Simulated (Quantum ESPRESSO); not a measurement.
## Strain and the band edges of Cu3TeBr (invented, antiperovskite type)

Aim: how do the band edges of Cu3TeBr (invented, antiperovskite type) move and split under small strains? The cell was relaxed beforehand at this level; its volume lies 42.1 % under that of the starting entry.

Method: DFT PBE, scalar-relativistic, plane waves, SG15 norm-conserving pseudopotentials, in Quantum ESPRESSO 7.5.

### Step 1. Set-up

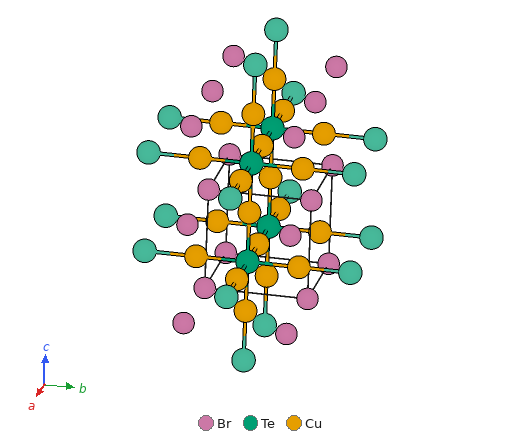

Start, viewed slightly off an axis; bromine pink, tellurium teal, copper orange. 2×1×2 cells are drawn. Some periodic images of atoms are drawn too.

Structure file:

```cif
data_structure
_symmetry_space_group_name_H-M 'P 1'
_symmetry_Int_Tables_number 1
_cell_length_a 4.9663
_cell_length_b 4.9663
_cell_length_c 4.9663
_cell_angle_alpha 90.000
_cell_angle_beta 90.000
_cell_angle_gamma 90.000
_cell_volume 122.49
loop_
_atom_site_label
_atom_site_type_symbol
_atom_site_fract_x
_atom_site_fract_y
_atom_site_fract_z
_atom_site_occupancy
Br1 Br 0.00000 0.00000 0.00000 1
Te2 Te 0.50000 0.50000 0.50000 1
Cu3 Cu 0.50000 0.50000 0.00000 1
Cu4 Cu 0.50000 0.00000 0.50000 1
Cu5 Cu 0.00000 0.50000 0.50000 1
```

### Step 2. Ground state

The self-consistent density of the unstrained cell, on which its band runs build.

The input, scf.in:

```
 &control
    calculation='scf',
    prefix='x',
    outdir='./tmp',
    pseudo_dir='./pseudo',
    tprnfor=.true.,
    tstress=.true.,
 /
 &system
    ibrav=0,
    nat=5,
    ntyp=3,
    ecutwfc=80.0,
    occupations='fixed',
    nbnd=42,
 /
 &electrons
    conv_thr=1.0d-12,
    mixing_beta=0.7,
    electron_maxstep=100,
 /
ATOMIC_SPECIES
 Br     79.9040  Br.upf
 Te    127.6000  Te.upf
 Cu     63.5460  Cu.upf
CELL_PARAMETERS angstrom
     4.966254401    0.000000000    0.000000000
     0.000000000    4.966254401    0.000000000
     0.000000000    0.000000000    4.966254401
ATOMIC_POSITIONS crystal
 Br     0.000000000   0.000000000   0.000000000
 Te     0.500000000   0.500000000   0.500000000
 Cu     0.500000000   0.500000000   0.000000000
 Cu     0.500000000   0.000000000   0.500000000
 Cu     0.000000000   0.500000000   0.500000000
K_POINTS automatic
 6 6 6 0 0 0
```

Command:

```console
$ OMP_NUM_THREADS=1 mpirun -n 4 pw.x -nk 4 -in scf.in > scf.out
```

What it wrote:

```text
Program PWSCF v.7.5

     This program is part of the open-source Quantum ESPRESSO suite
     for quantum simulation of materials; please cite
         "P. Giannozzi et al., J. Phys.:Condens. Matter 21 395502 (2009);
         "P. Giannozzi et al., J. Phys.:Condens. Matter 29 465901 (2017);
         "P. Giannozzi et al., J. Chem. Phys. 152 154105 (2020);
     in publications or presentations arising from this work. More details at

     Message from routine setup:
[...]
Total force =     0.000000     Total SCF correction =     0.000000

     Computing stress (Cartesian axis) and pressure

          total   stress  (Ry/bohr**3)                   (kbar)     P=       -0.08
  -0.00000055   0.00000000   0.00000000           -0.08        0.00        0.00
   0.00000000  -0.00000055   0.00000000            0.00       -0.08        0.00
   0.00000000   0.00000000  -0.00000055            0.00        0.00       -0.08

     Writing all to output data dir ./tmp/x.save/ :
     XML data file, charge density, pseudopotentials, collected wavefunctions

   JOB DONE.
[key lines of the parts left out:]
!    total energy              =   -1297.28117065 Ry
convergence has been achieved in  13 iterations
```

The job ended after 62 s (4 MPI ranks of Arm Neoverse V2, shared host; peak memory 0.17 GiB).

This step gave:

* free energy: -17650.4095 eV
* energy per atom: -3530.0819 eV
* volume per atom: 24.50 Å³
* pressure: -0.008 GPa
* gap on the ground-state mesh: 1.326 eV

At this level the gap is 1.33 eV on the k-mesh of the self-consistent run, which can miss the band edges.

### Step 3. Curvature at the band edges

Central differences along 13 directions give the curvature at each extremum. Two step lengths are used, which the caption names.

The input, bands.in:

```
 &control
  verbosity = 'high'
    calculation='bands',
    prefix='x',
    outdir='./tmp',
    pseudo_dir='./pseudo',
 /
 &system
  nbnd = 51
    ibrav=0,
    nat=5,
    ntyp=3,
    ecutwfc=80.0,
    occupations='fixed',
 /
 &electrons
  diago_full_acc = .true.
  diago_thr_init = 1.0d-9
    conv_thr=1.0d-12,
    mixing_beta=0.7,
    electron_maxstep=100,
 /
ATOMIC_SPECIES
 Br     79.9040  Br.upf
 Te    127.6000  Te.upf
 Cu     63.5460  Cu.upf
CELL_PARAMETERS angstrom
     4.966254401    0.000000000    0.000000000
     0.000000000    4.966254401    0.000000000
     0.000000000    0.000000000    4.966254401
ATOMIC_POSITIONS crystal
 Br     0.000000000   0.000000000   0.000000000
 Te     0.500000000   0.500000000   0.500000000
 Cu     0.500000000   0.500000000   0.000000000
 Cu     0.500000000   0.000000000   0.500000000
 Cu     0.000000000   0.500000000   0.500000000
K_POINTS crystal
 212
   0.000000000 -0.500000000 -0.500000000 1
   0.031616157 -0.500000000 -0.500000000 1
   0.000000000 -0.468383843 -0.500000000 1
   0.000000000 -0.500000000 -0.468383843 1
   0.022355999 -0.477644001 -0.500000000 1
   0.022355999 -0.522355999 -0.500000000 1
   0.022355999 -0.500000000 -0.477644001 1
   0.022355999 -0.500000000 -0.522355999 1
      [... 204 more points cut here ...]
```

Command:

```console
$ OMP_NUM_THREADS=1 mpirun -n 4 pw.x -nk 4 -in bands.in > bands.out
```

What it wrote:

```text
[banner, memory and clock lines left out]
Program PWSCF v.7.5

     Atomic positions and unit cell read from directory:
     ./tmp/x.save/

     Message from routine setup:
     using ibrav=0 with symmetry is DISCOURAGED, use correct ibrav instead

     G-vector sticks info

     bravais-lattice index     =            0
     lattice parameter (alat)  =       9.3849  a.u.
     unit-cell volume          =     826.5773 (a.u.)^3
     number of atoms/cell      =            5
     number of atomic types    =            3
     number of electrons       =        80.00
[...]
14.8327  15.5627  17.3292

          k = 0.0000-0.5000-0.4684 ( 10020 PWs)   bands (ev):

  -103.9297-103.9297-103.9297 -61.5153 -61.5147 -61.5144 -61.2612 -61.2607
[...]
14.8327  15.5627  17.3292

     [... levels at further points cut ...]
          k = 0.3482 0.2752 0.2752 (  9974 PWs)   bands (ev):

  -103.9297-103.9297-103.9297 -61.5154 -61.5145 -61.5145 -61.2610 -61.2610
[...]
6.0278   6.0418   6.1196   6.1451   6.2135   6.7350   6.8917   7.1033
    10.6190  10.8921  11.0951  11.4033  11.7149  12.2495  15.4406  15.8269
    16.0422  17.0086  17.4444

     XML data file, pseudopotentials, collected wavefunctions
```

It took 10 min on 4 MPI ranks; peak memory 0.11 GiB; 41 min of CPU time.

This step gave:

```yaml
gap: 1.325 eV
least_direct_gap_at_the_extrema: 1.325 eV
```

Principal masses from central differences at 0.008 and 0.03 1/Å; none where several bands meet, where no mass tensor could be fitted or where the gap at the point is too small for a parabola; 0.04 and 0.08 1/Å away from Γ, extrapolated to zero step, since the plane-wave count jumps with k. Band extrema:

| band | point | k1 | k2 | k3 | valleys in the zone | degeneracy | E - E_VBM (eV) | direct gap there (eV) | m1 (m_e) | m2 (m_e) | m3 (m_e) | DOS mass of one valley (m_e) | conductivity mass (m_e) | non-parabolicity (1/eV) |
| --- | --- | --- | --- | --- | --- | --- | --- | --- | --- | --- | --- | --- | --- | --- |
| conduction | M | 0 | 0.5 | 0.5 | 3 | 1 | 1.325 | 1.325 | 0.135 | 0.693 | 0.693 | 0.402 | 0.292 | - |
| conduction | Γ | 0 | 0 | 0 | 1 | 2 | 1.38 | 2.42 | - | - | - | - | - | - |
| valence | M | 0 | 0.5 | 0.5 | 3 | 2 | 0 | 1.325 | - | - | - | - | - | - |
| valence | Γ-R 0.62 | 0.3117 | 0.3117 | 0.3117 | 8 | 1 | -0.1267 | 3.483 | 0.438 | 7.24 | 7.24 | 2.84 | 1.17 | - |

The refined gap is 1.325 eV, within a few meV of the value on the ground-state mesh. Spin–orbit coupling is left out, and with these heavy atoms it can move the edges and change the masses.

### Step 4. Ground state of the strained cell: uniform, +1 %

Uniform scaling of the cell gives the volume potentials and the stiffness against it.

The cell differs from the one that the last finished run ended in (a 4.966 → 5.016 Å, b 4.966 → 5.016 Å, c 4.966 → 5.016 Å).

Edit scf.in of step 2 so:

```diff
@@ -17,3 +17,3 @@
  &electrons
-    conv_thr=1.0d-12,
+    conv_thr=1.0d-10,
     mixing_beta=0.7,
@@ -26,5 +26,5 @@
 CELL_PARAMETERS angstrom
-     4.966254401    0.000000000    0.000000000
-     0.000000000    4.966254401    0.000000000
-     0.000000000    0.000000000    4.966254401
+     5.015916945    0.000000000    0.000000000
+     0.000000000    5.015916945    0.000000000
+     0.000000000    0.000000000    5.015916945
 ATOMIC_POSITIONS crystal
@@ -36,2 +36,2 @@
 K_POINTS automatic
- 6 6 6 0 0 0
+ 4 4 4 0 0 0
```

Command:

```console
$ OMP_NUM_THREADS=1 mpirun -n 4 pw.x -nk 4 -in scf.in > scf.out
```

What it wrote:

```text
[banner, memory and clock lines left out]
Program PWSCF v.7.5

     Message from routine setup:
     using ibrav=0 with symmetry is DISCOURAGED, use correct ibrav instead

     G-vector sticks info

     bravais-lattice index     =            0
     lattice parameter (alat)  =       9.4787  a.u.
     unit-cell volume          =     851.6234 (a.u.)^3
     number of atoms/cell      =            5
     number of atomic types    =            3
     number of electrons       =        80.00
[...]
atom    5 type  3   force =     0.00000000    0.00000000    0.00000000

     Total force =     0.000000     Total SCF correction =     0.000000

     Computing stress (Cartesian axis) and pressure

          total   stress  (Ry/bohr**3)                   (kbar)     P=      -12.38
  -0.00008414   0.00000000   0.00000000          -12.38        0.00        0.00
   0.00000000  -0.00008414   0.00000000            0.00      -12.38        0.00
   0.00000000   0.00000000  -0.00008414            0.00        0.00      -12.38

     XML data file, charge density, pseudopotentials, collected wavefunctions
[key lines of the parts left out:]
!    total energy              =   -1297.28033417 Ry
convergence has been achieved in  11 iterations
```

The job ended after 35 s (4 MPI ranks; peak memory 0.16 GiB; 2.3 min of CPU time).

A gap read on the k-mesh alone can miss the band edges.

### Step 5. Strained cell: uniform, +1 %

The levels at the band extrema in this cell.

The input, bands.in:

```
 &control
  verbosity = 'high'
    calculation='bands',
    prefix='x',
    outdir='./tmp',
    pseudo_dir='./pseudo',
 /
 &system
  nbnd = 48
    ibrav=0,
    nat=5,
    ntyp=3,
    ecutwfc=80.0,
    occupations='fixed',
 /
 &electrons
  diago_full_acc = .true.
  diago_thr_init = 1.0d-9
    conv_thr=1.0d-10,
    mixing_beta=0.7,
    electron_maxstep=100,
 /
ATOMIC_SPECIES
 Br     79.9040  Br.upf
 Te    127.6000  Te.upf
 Cu     63.5460  Cu.upf
CELL_PARAMETERS angstrom
     5.015916945    0.000000000    0.000000000
     0.000000000    5.015916945    0.000000000
     0.000000000    0.000000000    5.015916945
ATOMIC_POSITIONS crystal
 Br     0.000000000   0.000000000   0.000000000
 Te     0.500000000   0.500000000   0.500000000
 Cu     0.500000000   0.500000000   0.000000000
 Cu     0.500000000   0.000000000   0.500000000
 Cu     0.000000000   0.500000000   0.500000000
K_POINTS crystal
 7
   0.000000000  0.500000000  0.500000000 1
   0.500000000  0.000000000  0.500000000 1
   0.500000000  0.500000000  0.000000000 1
   0.000000000  0.000000000  0.000000000 1
   0.000000000  0.500000000  0.500000000 1
   0.500000000  0.000000000  0.500000000 1
   0.500000000  0.500000000  0.000000000 1
```

Command:

```console
$ OMP_NUM_THREADS=1 mpirun -n 4 pw.x -nk 4 -in bands.in > bands.out
```

What it wrote:

```text
[banner, memory and clock lines left out]
Program PWSCF v.7.5

     Atomic positions and unit cell read from directory:
     ./tmp/x.save/

     Message from routine setup:
     using ibrav=0 with symmetry is DISCOURAGED, use correct ibrav instead

     G-vector sticks info

     bravais-lattice index     =            0
     lattice parameter (alat)  =       9.4787  a.u.
     unit-cell volume          =     851.6234 (a.u.)^3
     number of atoms/cell      =            5
     number of atomic types    =            3
     number of electrons       =        80.00
[...]
-104.2590-104.2590-104.2590 -61.8364 -61.8359 -61.8356 -61.5936 -61.5933
[...]
k = 0.0000 0.0000 0.0000 ( 10395 PWs)   bands (ev):

  -104.2590-104.2590-104.2590 -61.8359 -61.8359 -61.8359 -61.5933 -61.5933
[...]
[... levels at further points cut ...]
          k = 0.5000 0.5000 0.0000 ( 10280 PWs)   bands (ev):

  -104.2590-104.2590-104.2590 -61.8364 -61.8359 -61.8356 -61.5936 -61.5933
[...]
5.6749   5.7664   5.7827   5.7827   6.3481   6.3580   6.8437   6.8437
     8.1403   8.8775  11.4261  11.4261  13.7633  13.7633  13.9446  13.9446

     XML data file, pseudopotentials, collected wavefunctions
```

It took 23 s on 4 MPI ranks; peak memory 0.16 GiB.

From the highest filled level of the list; bands 1 to 40 are filled. Levels at the listed points:

```
 k1   k2   k3  band 38 (eV)  band 39 (eV)  band 40 (eV)  band 41 (eV)  band 42 (eV)  band 43 (eV)
  0  0.5  0.5       -0.4857             0             0         1.297         2.034         4.582
0.5    0  0.5       -0.4857             0             0         1.297         2.034         4.582
0.5  0.5    0       -0.4857             0             0         1.297         2.034         4.582
  0    0    0        -1.044        -1.044       -0.9907         1.367         1.367         1.542
  0  0.5  0.5       -0.4857             0             0         1.297         2.034         4.582
0.5    0  0.5       -0.4857             0             0         1.297         2.034         4.582
0.5  0.5    0       -0.4857             0             0         1.297         2.034         4.582
```

### Step 6. Ground state of the strained cell: uniform, -1 %

The opposite sign, so that central differences cancel the even orders.

The cell differs from the one that the last finished run ended in (a 5.016 → 4.917 Å, b 5.016 → 4.917 Å, c 5.016 → 4.917 Å).

Edit scf.in of step 4 so:

```diff
@@ -26,5 +26,5 @@
 CELL_PARAMETERS angstrom
-     5.015916945    0.000000000    0.000000000
-     0.000000000    5.015916945    0.000000000
-     0.000000000    0.000000000    5.015916945
+     4.916591857    0.000000000    0.000000000
+     0.000000000    4.916591857    0.000000000
+     0.000000000    0.000000000    4.916591857
 ATOMIC_POSITIONS crystal
```

Command:

```console
$ OMP_NUM_THREADS=1 mpirun -n 4 pw.x -nk 4 -in scf.in > scf.out
```

What it wrote:

```text
[banner, memory and clock lines left out]
Program PWSCF v.7.5

     Message from routine setup:
     using ibrav=0 with symmetry is DISCOURAGED, use correct ibrav instead

     G-vector sticks info

     bravais-lattice index     =            0
     lattice parameter (alat)  =       9.2910  a.u.
     unit-cell volume          =     802.0272 (a.u.)^3
     number of atoms/cell      =            5
     number of atomic types    =            3
     number of electrons       =        80.00
[...]
atom    5 type  3   force =     0.00000000    0.00000000    0.00000000

     Total force =     0.000000     Total SCF correction =     0.000000

     Computing stress (Cartesian axis) and pressure

          total   stress  (Ry/bohr**3)                   (kbar)     P=       14.71
   0.00009997   0.00000000   0.00000000           14.71        0.00        0.00
   0.00000000   0.00009997   0.00000000            0.00       14.71        0.00
   0.00000000   0.00000000   0.00009997            0.00        0.00       14.71

     XML data file, charge density, pseudopotentials, collected wavefunctions
[key lines of the parts left out:]
!    total energy              =   -1297.27998069 Ry
convergence has been achieved in  11 iterations
```

It took 34 s on 4 MPI ranks; peak memory 0.16 GiB.

The run ends at a pressure of 1.47 GPa.

### Step 7. Strained cell: uniform, -1 %

Edit bands.in of step 5 so:

```diff
@@ -27,5 +27,5 @@
 CELL_PARAMETERS angstrom
-     5.015916945    0.000000000    0.000000000
-     0.000000000    5.015916945    0.000000000
-     0.000000000    0.000000000    5.015916945
+     4.916591857    0.000000000    0.000000000
+     0.000000000    4.916591857    0.000000000
+     0.000000000    0.000000000    4.916591857
 ATOMIC_POSITIONS crystal
```

Command:

```console
$ OMP_NUM_THREADS=1 mpirun -n 4 pw.x -nk 4 -in bands.in > bands.out
```

What it wrote:

```text
[banner, memory and clock lines left out]
Program PWSCF v.7.5

     Atomic positions and unit cell read from directory:
     ./tmp/x.save/

     Message from routine setup:
     using ibrav=0 with symmetry is DISCOURAGED, use correct ibrav instead

     G-vector sticks info

     bravais-lattice index     =            0
     lattice parameter (alat)  =       9.2910  a.u.
     unit-cell volume          =     802.0272 (a.u.)^3
     number of atoms/cell      =            5
     number of atomic types    =            3
     number of electrons       =        80.00
[...]
-103.5860-103.5860-103.5860 -61.1799 -61.1791 -61.1788 -60.9143 -60.9138
[...]
k = 0.0000 0.0000 0.0000 (  9771 PWs)   bands (ev):

  -103.5861-103.5860-103.5860 -61.1791 -61.1791 -61.1791 -60.9139 -60.9139
[...]
[... levels at further points cut ...]
          k = 0.5000 0.5000 0.0000 (  9684 PWs)   bands (ev):

  -103.5860-103.5860-103.5860 -61.1799 -61.1791 -61.1788 -60.9143 -60.9138
[...]
6.3628   6.4647   6.4837   6.4837   7.0983   7.1410   7.6518   7.6518
     9.0141   9.5441  12.1837  12.1837  14.7495  14.7495  15.0714  15.1505

     XML data file, pseudopotentials, collected wavefunctions
```

Wall time 22 s (4 MPI ranks); peak memory 0.16 GiB; 86 s of CPU time.

From the highest filled level of the list; bands 1 to 40 are filled. Levels at the listed points:

```csv
k1,k2,k3,band 38 (eV),band 39 (eV),band 40 (eV),band 41 (eV),band 42 (eV),band 43 (eV)
0,0.5,0.5,-0.5108,0,0,1.362,1.892,4.532
0.5,0,0.5,-0.5108,0,0,1.362,1.892,4.532
0.5,0.5,0,-0.5108,0,0,1.362,1.892,4.532
0,0,0,-1.15,-1.15,-1.089,1.397,1.397,1.777
0,0.5,0.5,-0.5108,0,0,1.362,1.892,4.532
0.5,0,0.5,-0.5108,0,0,1.362,1.892,4.532
0.5,0.5,0,-0.5108,0,0,1.362,1.892,4.532
```

### Step 8. Ground state of the strained cell: along z, +1 %

A stretch along z lowers the symmetry: it can split degenerate edges and shift valleys on the z axis against those on x and y.

The cell differs from the one that the last finished run ended in (a 4.917 → 4.966 Å, b 4.917 → 4.966 Å, c 4.917 → 5.016 Å).

Edit scf.in of step 6 so:

```diff
@@ -26,5 +26,5 @@
 CELL_PARAMETERS angstrom
-     4.916591857    0.000000000    0.000000000
-     0.000000000    4.916591857    0.000000000
-     0.000000000    0.000000000    4.916591857
+     4.966254401    0.000000000    0.000000000
+     0.000000000    4.966254401    0.000000000
+     0.000000000    0.000000000    5.015916945
 ATOMIC_POSITIONS crystal
```

Command:

```console
$ OMP_NUM_THREADS=1 mpirun -n 4 pw.x -nk 4 -in scf.in > scf.out
```

What it wrote:

```text
[banner, memory and clock lines left out]
Program PWSCF v.7.5

     Message from routine setup:
     using ibrav=0 with symmetry is DISCOURAGED, use correct ibrav instead

     G-vector sticks info

     bravais-lattice index     =            0
     lattice parameter (alat)  =       9.3849  a.u.
     unit-cell volume          =     834.8431 (a.u.)^3
     number of atoms/cell      =            5
     number of atomic types    =            3
     number of electrons       =        80.00
[...]
atom    5 type  3   force =     0.00000000    0.00000000    0.00000000

     Total force =     0.000000     Total SCF correction =     0.000000

     Computing stress (Cartesian axis) and pressure

          total   stress  (Ry/bohr**3)                   (kbar)     P=       -4.20
  -0.00001175   0.00000000   0.00000000           -1.73        0.00        0.00
   0.00000000  -0.00001175   0.00000000            0.00       -1.73        0.00
   0.00000000   0.00000000  -0.00006208            0.00        0.00       -9.13

     XML data file, charge density, pseudopotentials, collected wavefunctions
[key lines of the parts left out:]
!    total energy              =   -1297.28107427 Ry
convergence has been achieved in  12 iterations
```

Elapsed: 63 s, on 4 MPI ranks; peak memory 0.17 GiB; 4.2 min of CPU time.

The run ends at a pressure of -0.42 GPa.

[end of part 1 of 3]

[Launcher and loader lines and one remark on files are left out of these logs.]

[Logs are printed without paths, hosts, clocks, repeated set-up lines and the standing remarks that a program may print on its own settings, such as how far it seeks lower states.]

[Hosts, paths, dates, database ids (printed as entryN), source tags and the programs' standing remarks are cut or masked in the printed files.]
